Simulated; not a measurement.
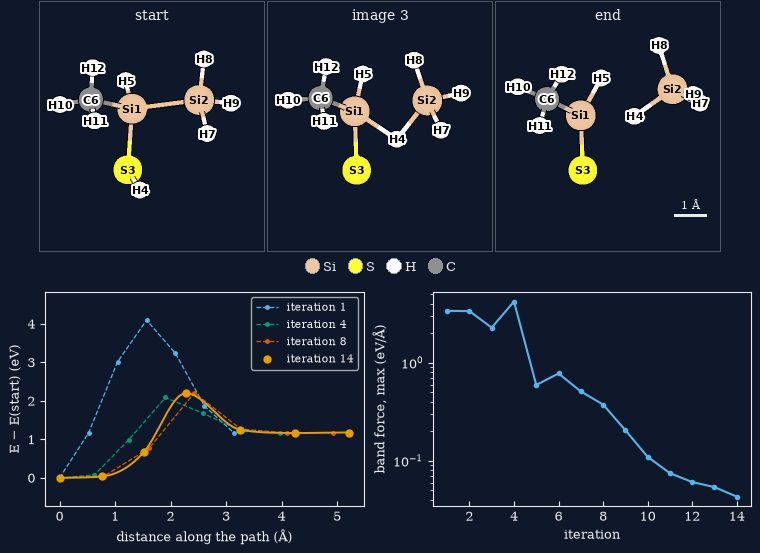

A search for the minimum-energy path of CH8SSi2 by the nudged elastic band. Images are numbered from 0 (start) to 6 (end). The plot follows the band through its iterations. Style: ball-and-stick. Shown at a tilt.

Theory: RKS PBE0-D4/def2-SVP. Run with 5 movable images; climbing image.

Did the band converge, and can the barrier be trusted?

Answer. The run is converged, with reservations. The band converged in 14 iterations. The largest component of the band force went from 3.4 to 0.043 eV/Å. The climbing image converged on the top of the path. The largest force component is 0.28 eV/Å at the start and 0.27 eV/Å at the end; unless such forces sit on atoms held in place, that end is no minimum, and the barrier measured from it can be far off. The first iteration put the highest image at 4.10 eV. Forward barrier 2.20 eV, backward barrier 1.02 eV, with image 3 at the top; the reaction energy is +1.18 eV.

Cost: the run behind this (12 atoms in its input) took 2 min on 4 threads of Arm Neoverse V2. Command: `dft run in.yaml --threads 4 --pin off --events-out ev --progress --plain --max-ram 9574MiB`. The host was shared, so the time is rough. The program was a development build.
